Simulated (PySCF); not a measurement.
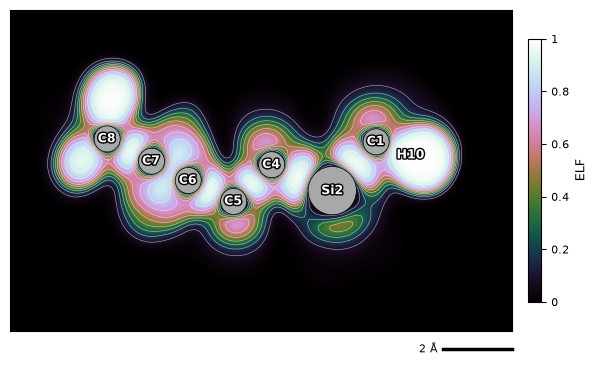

C₇H₁₃ClSi. Electron localisation function on the plane of atoms C4, C5 and C6. Grey discs cover the atomic cores.

Geometry: GFN2-xTB.

These are results of PySCF, PBE0/pcSseg-1, SCF density, gas phase, non-relativistic, not measurements.

Input file:

```
{"job": {"kind": "nmr", "xc": "PBE0", "basis": "pcSseg-1"}, "charge": 0, "multiplicity": 1}
C     -2.959970    -1.539519     0.593977
Si    -1.954906    -0.339392    -0.484385
C     -2.642256     1.427606    -0.312255
C     -0.132029    -0.378964     0.085892
C      0.769759     0.546610    -0.736252
C      2.152033     0.436332    -0.320987
C      3.277070     0.323790     0.082248
C      4.644733     0.144151     0.492253
Cl     5.464979    -1.067793    -0.569605
H     -3.999152    -1.564780     0.281819
H     -2.940193    -1.252951     1.641636
H     -2.573110    -2.551490     0.524768
H     -2.023751    -0.754208    -1.898786
H     -2.153118     2.115461    -0.995727
H     -2.506314     1.812789     0.694878
H     -3.705415     1.455663    -0.530605
H      0.257817    -1.395730     0.015986
H     -0.056464    -0.094923     1.137457
H      0.444930     1.583913    -0.622387
H      0.704630     0.287156    -1.796357
H      4.706047    -0.244941     1.509795
H      5.214268     1.070604     0.404217
```

Launched as:

```sh
OMP_NUM_THREADS=1 python probes_run.py task.json out
```

### What do the fields say about this system?

Atoms in the plane: C, Si and H. C–C (1.20 Å): the ELF peaks at about 0.85 between the atoms (a multiple bond). C–Si (1.90 Å): the ELF peaks at about 0.95 between the atoms; localised, covalent bonding. C–H (1.09 Å): the ELF climbs to about 1 towards the hydrogen, as it does in any bond to H: an ordinary covalent bond to hydrogen.

Time and hardware: the PBE0/pcSseg-1 NMR shielding run behind this (22 atoms in its input) took 1.8 min on one thread of Arm Neoverse N1, with a peak memory of 1.1 GiB. The host was shared, so the time is rough.
